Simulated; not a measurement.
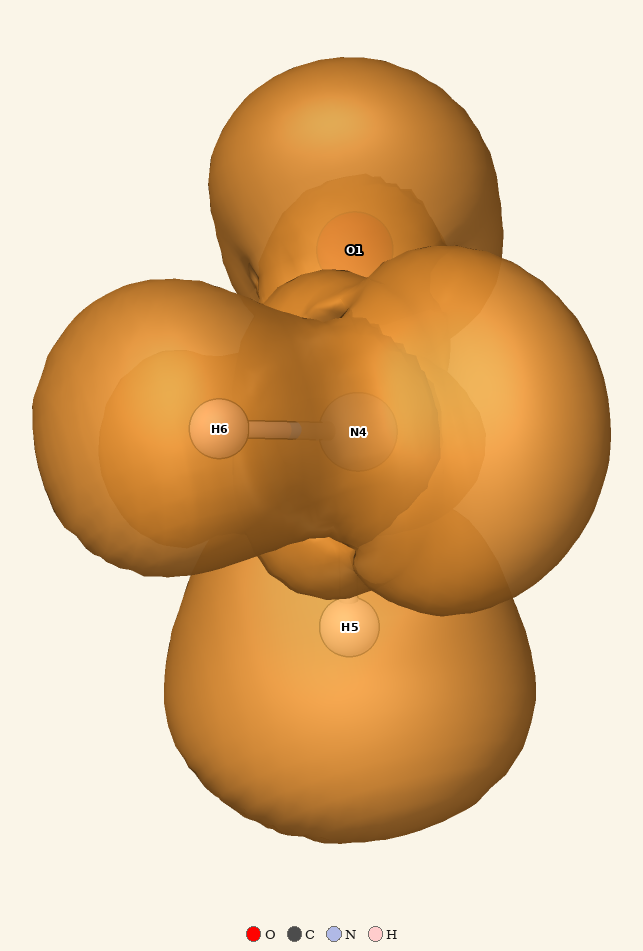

C2H2NO (doublet). Isosurface of the electron localisation function at 0.75 (orange), seen at an oblique angle. Only the valence region is drawn (cores and ρ < 0.01 e/Å³ removed).

Method: UKS r2SCAN/def2-SVP.

Input file:

```
crystal:
  periodic: [false, false, false]
  atoms:
    - { symbol: O, position_ang: [-1.24502, -0.91794, -0.62652] }
    - { symbol: C, position_ang: [-0.58319, 0.07815, -0.33656] }
    - { symbol: C, position_ang: [0.79509, -0.08099, 0.39632] }
    - { symbol: "N", position_ang: [-0.07197, 0.30944, 1.16391] }
    - { symbol: H, position_ang: [-0.68443, 1.04258, -0.84028] }
    - { symbol: H, position_ang: [0.18875, 0.45867, 2.15958] }
magnetization:
  spin_polarized: true
  initial_magnetization: 1
basis:
  gaussian: { orbitals: def2-SVP }
hamiltonian:
  xc: r2scan
relax:
  f_tol: 0.02
  max_steps: 50
output:
  orbitals: {}
```

Command:

```sh
dft run input.yaml --threads 2 --pin off --max-ram 3072MiB --backend cpu --events-out ev --progress --plain --runs-dir out
```

The fields are those of the relaxed geometry.

### What do the ELF domains correspond to?

At this value the surface marks out one region between bonded C–C atoms (shared pairs), one region around a hydrogen nucleus, one region on O in which the atom's valence shell and bonds are merged and one joined region spread over several atoms (H, N), in which their bonds and any lone pairs are merged.

Values along some short contacts:
C–N (1.22 Å): the ELF peaks at about 0.90 between the atoms; a short, multiple covalent bond. C–O (1.24 Å): the ELF peaks at about 0.90 between the atoms; a polar covalent bond.

Timing: the r2SCAN/def2-SVP relaxation behind this (6 atoms in its input) took 39 s of wall time on 2 threads of Arm Neoverse V1, with a peak memory of 0.18 GiB. The host was shared, and the program was a development build.
